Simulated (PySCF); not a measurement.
## Electronic structure of C₇H₉O₃P (SMILES Cc1cccc(P(=O)(O)O)c1) in real space

```xyz
20

C    -2.8174   -1.1320   -0.4135
C    -1.6506   -0.2246   -0.1715
C    -1.8398    1.1289    0.0835
C    -0.7655    1.9701    0.3231
C     0.5240    1.4706    0.3120
C     0.7183    0.1224    0.0600
P     2.3829   -0.5717    0.0287
O     2.5358   -2.0128   -0.2007
O     3.0700   -0.0975    1.4117
O     3.1350    0.3387   -1.0545
C    -0.3527   -0.7193   -0.1784
H    -2.5335   -1.9622   -1.0552
H    -3.6416   -0.5917   -0.8732
H    -3.1703   -1.5432    0.5326
H    -2.8436    1.5295    0.0923
H    -0.9383    3.0183    0.5181
H     1.3772    2.1058    0.4917
H     3.1804   -0.8584    1.9810
H     3.7790   -0.1969   -1.5194
H    -0.1545   -1.7634   -0.3713
```

Geometry: GFN2-xTB.

Method: PBE0/pcSseg-1, SCF density, gas phase, non-relativistic (PySCF 2.14.0).

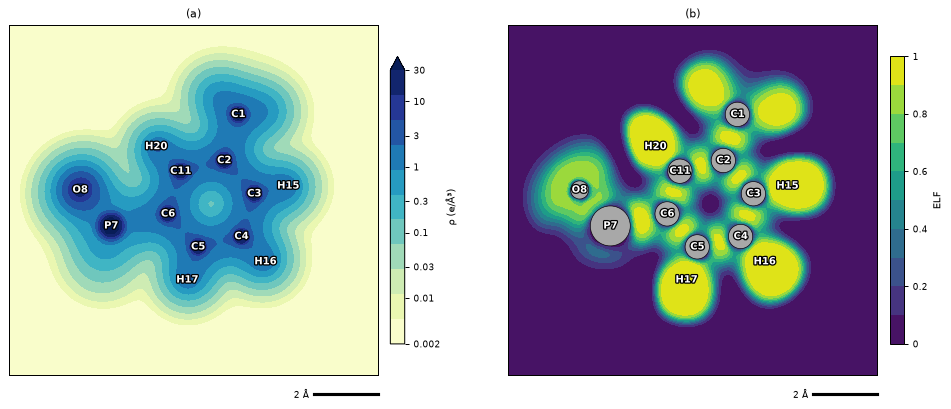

Figure 1. (a) total electron density; (b) electron localisation function on the plane of atoms C5, C4 and H16. Grey discs cover the atomic cores in the ELF map.

Interpret the plot.

Answer.
- Atoms in the plane: C, P, O and H.
- C–C (1.38 Å): the density is about 2.1 e/Å³ at the midpoint; the ELF peaks at about 0.95 between the atoms: a covalent bond.
- P–O (1.47 Å): ρ is about 1.9 e/Å³ halfway; the ELF peaks at about 0.85 between the atoms; a short, strongly polar bond.
- C–P (1.80 Å): ρ is about 1.3 e/Å³ halfway; the ELF peaks at about 0.95 between the atoms; a covalent bond.
- C–C (1.50 Å): ρ is about 1.7 e/Å³ halfway; the ELF peaks at about 0.95 between the atoms; localised, covalent bonding.
- C–H (1.08 Å): ρ at the midpoint is about 2 e/Å³; the ELF climbs to about 1 towards the hydrogen, as it does in any bond to H; an ordinary covalent bond to hydrogen.
- The ELF also peaks beside O8, away from the bonds: lone-pair regions.

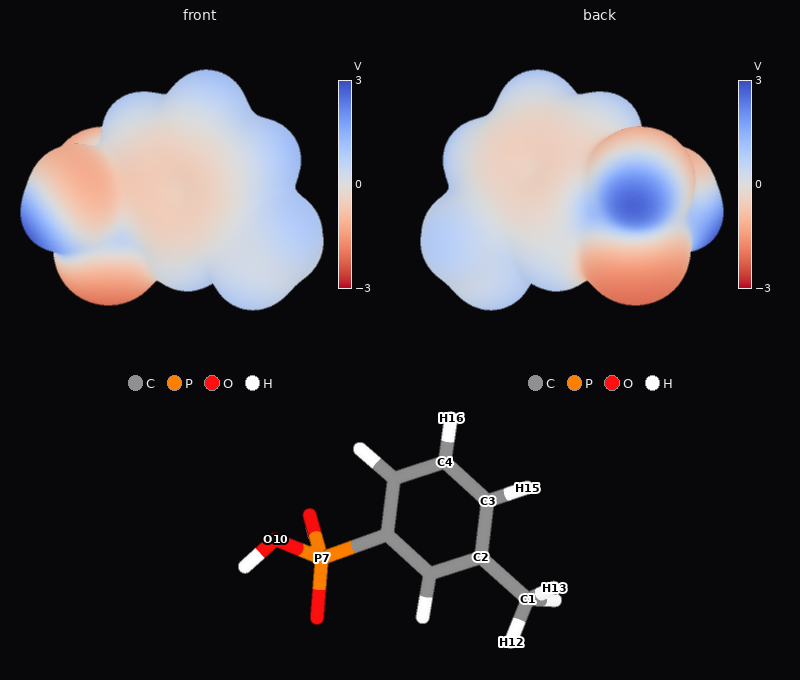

Figure 2. The molecular electrostatic potential painted on the density surface at 0.002 e/bohr³, seen from the front and from behind; red is negative and blue positive. The bare structure is drawn below in the same view.

Where is the surface potential most negative and most positive?

Answer. The most negative region (about −2.0 V) lies over O8, the most positive (about +2.6 V) over H18 and H19. O8 is a likely acceptor of a hydrogen bond.

How polar is the molecule by this calculation?

Answer. Its dipole moment is 1.92 D.

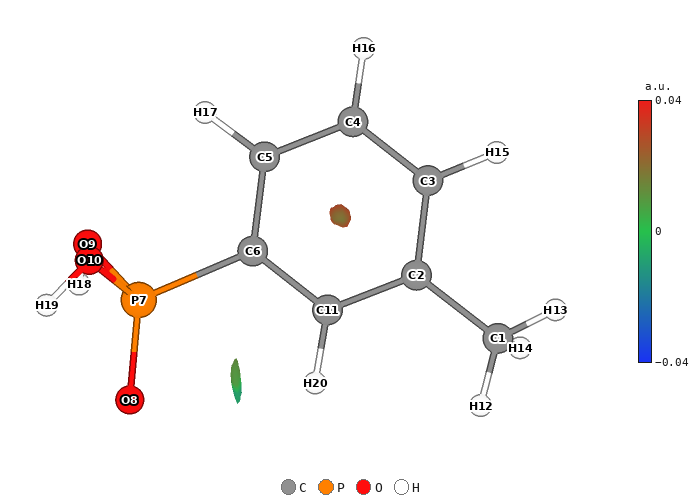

Figure 3. Non-covalent interaction (NCI) plot: the surface where the reduced density gradient is 0.5, for densities under 0.05 a.u., coloured by sign(λ₂)ρ; seen across its widest extent.

Identify the weak interactions.

Answer.
- Near H20, O8 and C11: mostly steric crowding (olive to red)
- Inside the ring or cage of C2, C3, C4, C5, C6 and C11: steric crowding (red)

The PBE0/pcSseg-1 NMR shielding run behind this (20 atoms in its input) took 60 s of wall time on one thread of Arm Neoverse V2, with a peak memory of 1.1 GiB. The host was shared with other jobs.
